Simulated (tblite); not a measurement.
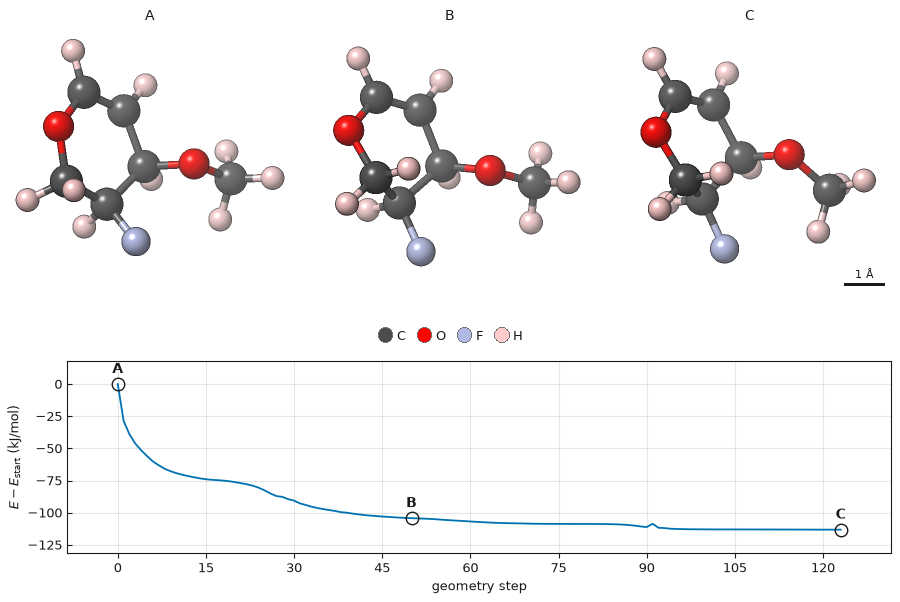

Frames of a relaxation of C₆H₉FO₂, marked on the history of the run. Style: ball-and-stick. Shown at a tilt.

Method: GFN2-xTB geometry optimisation, gas phase (tblite 0.8.0). 

What happens along the run?

Answer. An H atom moves most after the best rigid fit: 1.35 Å. By element the largest moves are H 1.35 Å, F 1.09 Å, C 0.51 Å, O 0.32 Å. Among the contacts that change: C–C 1.474 → 1.540 Å, C–H 1.134 → 1.098 Å, C–O 1.382 → 1.415 Å, C–C 1.495 → 1.526 Å. Bond angles that change, for instance: O–C–H 125.3° → 110.8°, C–O–C 126.0° → 115.1°, C–C–C 116.7° → 107.8°. Groups turn about C–C by about 50°, C–O by about 45°, C–O by about 35°. Over 123 geometry steps the energy falls by 113.2 kJ/mol. From step 0 to 50: an H atom moves most (1.07 Å), energy −104.3 kJ/mol. From step 50 to 123: an H atom moves most (0.95 Å), energy −8.94 kJ/mol.

Timing: the GFN2-xTB geometry optimisation behind this (18 atoms in its input) needed 3.1 s (wall time) on one thread of Intel Xeon at 2.5 GHz, with a peak memory of 0.18 GiB. The host was shared with other jobs, which can slow a run.
